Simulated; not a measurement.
# Phonon dispersion of HfSi

HfSi (space group Fm3̄m, No. 225), with a = 5.356 Å. The phonons were computed with PBE by linear response on a 4 × 4 × 4 mesh of wavevectors (a plane-wave cutoff of 420 eV and 12 × 12 × 12 k-points), at the computed lattice constants. The density of states beside it is slightly smoothed.

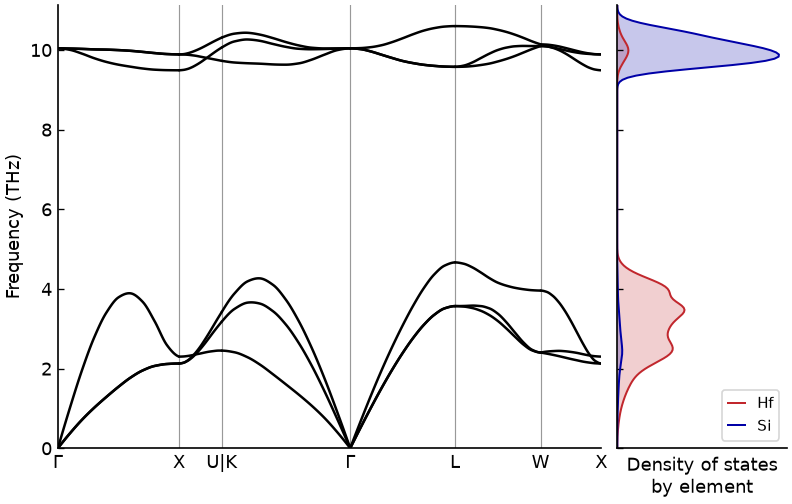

The top of the dispersion is 10.60 THz, reached at L. Between 4.66 and 9.49 THz there are no modes; this gap parts the acoustic from the optical branches. Hf has most of the kinetic energy under the gap (about 95 %), Si over it (about 95 %). The slopes of the acoustic branches next to Γ give speeds of sound towards X of 2.0 km/s for the two transverse waves and 5.5 km/s for the longitudinal one. The zero-point energy comes to 40.4 meV per atom.

This is a hypothetical crystal: its structure was drawn up for calculations, not measured.

Run time: 6.1 min on 4 threads of Arm Neoverse V1, shared host (DFPT phonons, PBE, HfSi, 2 atoms, k-mesh 12×12×12, cutoff 420 eV, q-mesh 4×4×4).
